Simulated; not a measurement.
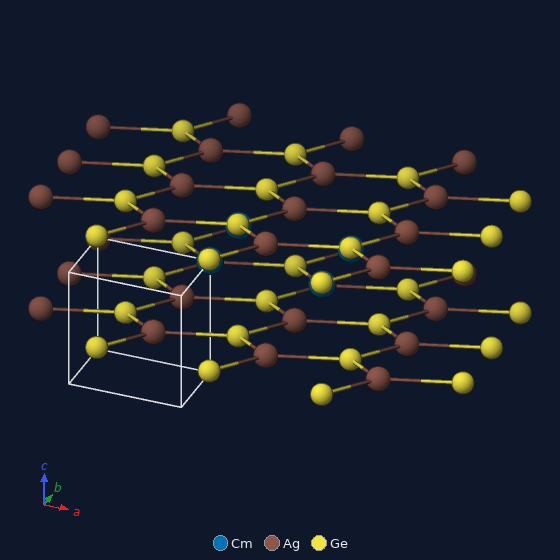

CmAgGe (space group P-6m2, No. 187). Coordinates: the geometry relaxed at fixed volume with the program, DFT PBEsol, scalar-relativistic, plane waves, PAW; the starting structure was generated, so it need not be a known form of this composition.

Bonds are taken as Ag–Ge below 2.9 Å; Cm is left out of the net, as the electropositive filling of the structure. The graph is simplified in the usual way: terminal and isolated atoms are pruned, two-connected atoms become edges.

What kind of net remains, and which atoms are its nodes?

A uninodal 3-connected, two-periodic (layers) net: Ag and Ge are 3-connected nodes.

Which named net is it?

It is the hcb net, known from graphene.

How do the layers lie?

The layers lie parallel to (001).

Give the point symbol of each node (shortest cycle at each angle).

Ag and Ge: 6³.

The simplified net, drawn on the atoms' positions. Nodes are coloured by element. One layer is drawn. Edges to nodes outside the piece are drawn as stubs.

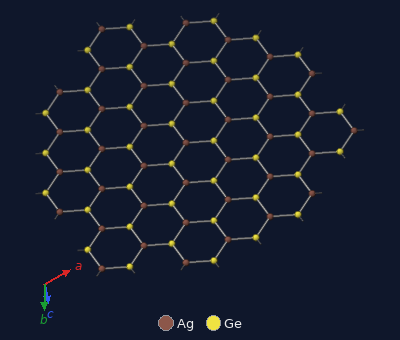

The PBEsol fixed-volume relaxation behind this (3 atoms in its input) took 11 s on 4 threads of Intel Xeon Platinum 8488C (Sapphire Rapids). The command was `dft run input.yaml --threads 4 --pin off --max-ram 4096MiB --backend cpu --events-out ev --progress --plain --runs-dir out`. The host was shared with other jobs. The program was a development build.
